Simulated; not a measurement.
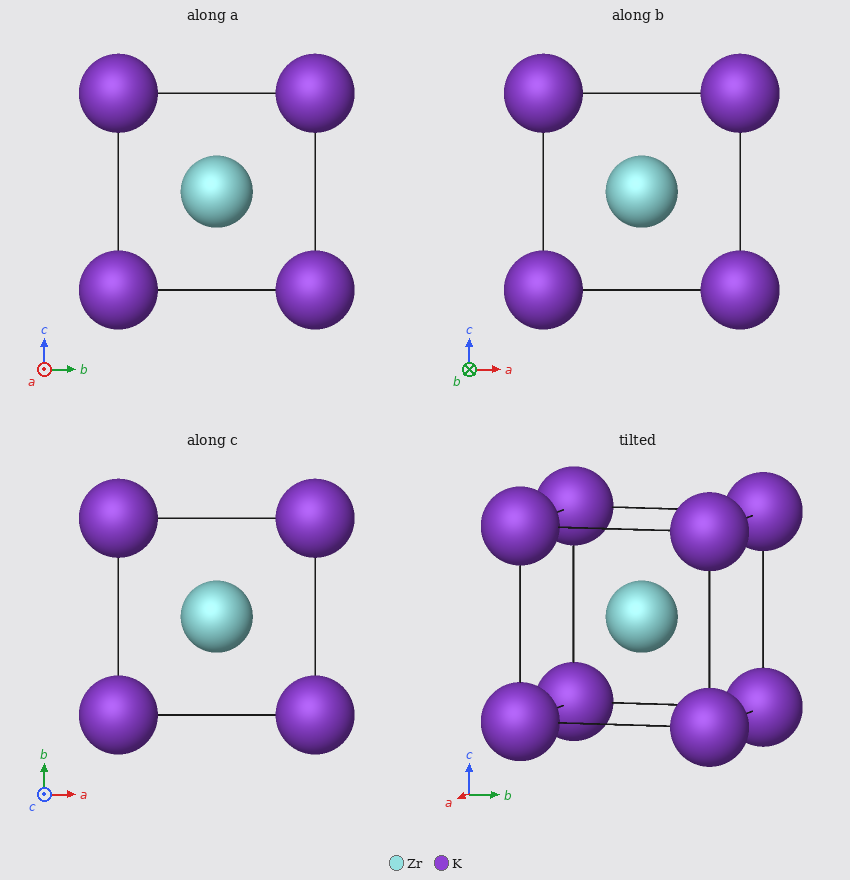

Crystal structure, spheres-only style, seen along the a axis, along the b axis, along the c axis and slightly off an axis. The wireframe shows the conventional unit cell.

Lattice parameters: a = 4.0568 Å, b = 4.0568 Å, c = 4.0568 Å, α = 90.000°, β = 90.000°, γ = 90.000°.

Question: From the views, write a CIF with its space group and independent sites.

Answer:
```cif
data_structure
_symmetry_space_group_name_H-M 'P m -3 m'
_symmetry_Int_Tables_number 221
_cell_length_a 4.0568
_cell_length_b 4.0568
_cell_length_c 4.0568
_cell_angle_alpha 90.000
_cell_angle_beta 90.000
_cell_angle_gamma 90.000
_cell_volume 66.76
loop_
_atom_site_label
_atom_site_type_symbol
_atom_site_symmetry_multiplicity
_atom_site_Wyckoff_symbol
_atom_site_fract_x
_atom_site_fract_y
_atom_site_fract_z
_atom_site_occupancy
Zr1 Zr 1 b 0.5000 0.5000 0.5000 1
K1 K 1 a 0.0000 0.0000 0.0000 1
```

Provenance: a generated cell, made by putting these elements into a known structure type (the compound may or may not exist in this form). It is drawn as it came out of a relaxation with DFT, PAW plane waves, PBE.

Run time: the run behind this (2 atoms in its input) took 13 s of wall time on 2 threads of Intel Xeon Platinum 8488C (Sapphire Rapids). The command was `dft run input.yaml --threads 2 --pin off --max-ram 3584MiB --backend cpu --events-out ev --progress --plain --runs-dir out`. The host was shared with other jobs. The program was a development build.
